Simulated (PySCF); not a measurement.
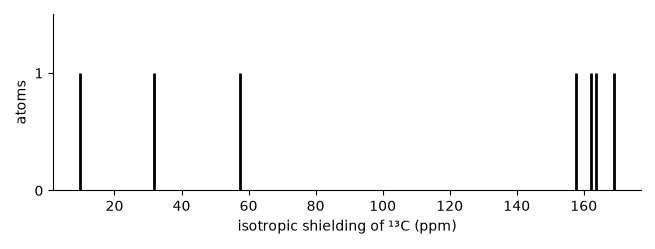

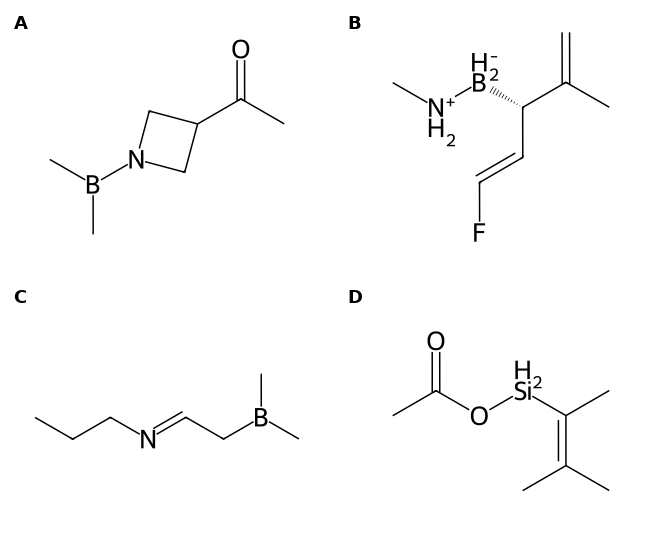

The sticks are computed shieldings of one of the molecules, for one fixed geometry (GFN2-xTB) with near-equal lines merged to their mean. Low shielding means a high chemical shift. Method: GIAO PBE0/pcSseg-1 NMR shielding, non-relativistic, gas phase (PySCF 2.14.0).

**Match the spectrum to a structure.**

D, `CC(=O)O[SiH2]C(C)=C(C)C`. Its 7 C atoms give lines at 9.7, 31.7, 57.4, 157.7, 162.0, 163.6, 169.0 ppm.

The geometry is semi-empirical. Around B, Si such bond lengths and angles can be off by a tenth of an ångström or more and by several degrees, and values that hang on the shape move with them.

Run times: 4 timed runs behind this (PBE0/pcSseg-1 NMR shielding; inputs of 24 to 25 atoms) took 60 to 84 s of wall time each, on one thread of Arm Neoverse V1 or Arm Neoverse V2. The hosts were shared with other jobs.
